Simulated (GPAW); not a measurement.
# Mn₃ZnN: crystal density minus free atoms

Mn₃ZnN in the cubic space group Pm3̄m; a = 3.794 Å. The map shows the electron density less that of free, spherical, neutral atoms set at the same places, in a plane through a Mn atom and its nearest N neighbour. It comes from a density by PBE in GPAW (a 550 eV cutoff and 6 × 6 × 6 k-points). The geometry is the one relaxed with PBE. The run is spin-polarised and started ferromagnetic. Green marks more electrons than in the free atoms, pink fewer; grey discs hide the 0.65 Å about each nucleus in or near the plane.

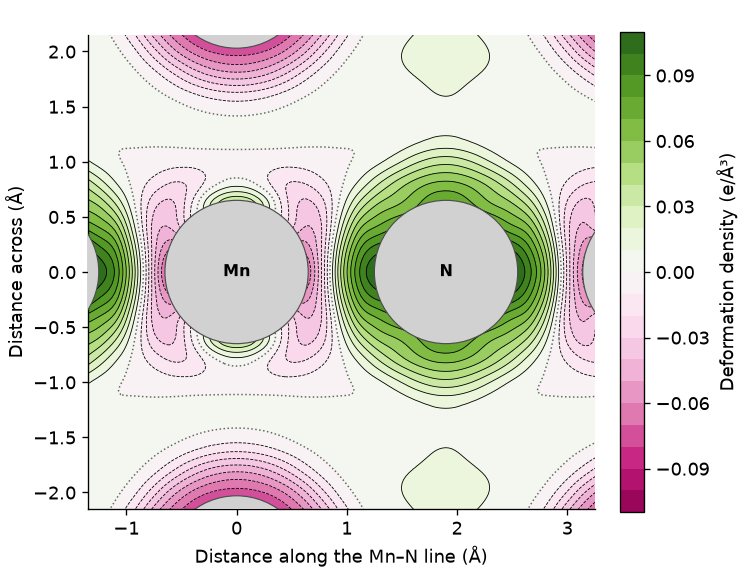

Mn and N are 1.90 Å apart. Halfway between them the deformation density is 0.048 e/Å³. Summed over the region nearest to each atom, the charges are N −0.33 e, Mn +0.02 e and Zn +0.27 e (positive: electrons lost). Whether Mn₃ZnN takes this structure at room conditions isn't tested here.

Unless a measurement is named, the values are calculated.

The run (GPAW, SCF and density, PBE, spin-polarised, Mn3ZnN, 5 atoms, k-mesh 6×6×6, cutoff 550 eV) took 28 s on 4 MPI ranks of Intel Xeon at 2.60GHz (Ice Lake), shared host.
